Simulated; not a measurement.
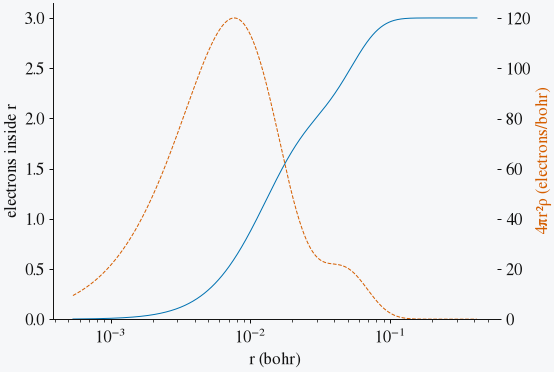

System: the neptunium ion Np⁹⁰⁺, configuration [He] 2s1. Computed with the in-house radial solver: scalar-relativistic Kohn-Sham, BLYP, spin-unpolarised, spherical densities, point nucleus.

```
Z 93
configuration [He] 2s1 2p0 3s0
relativity scalar-relativistic
functional b88,lyp
spin unpolarised
nucleus point
c 137.035999084
```

The plot shows the number of electrons inside radius r (solid) and the radial density 4πr²ρ (dashed).

> Describe it and give its main numbers.

The count levels off at 3 electrons. Half of them lie within 0.0169 bohr, 90 % within 0.0640 bohr and 99 % within 0.104 bohr. The radial density has a single maximum, so no shell boundary shows.

Cost: the run behind this took 0.05 s (wall time) on one thread (processor not recorded).
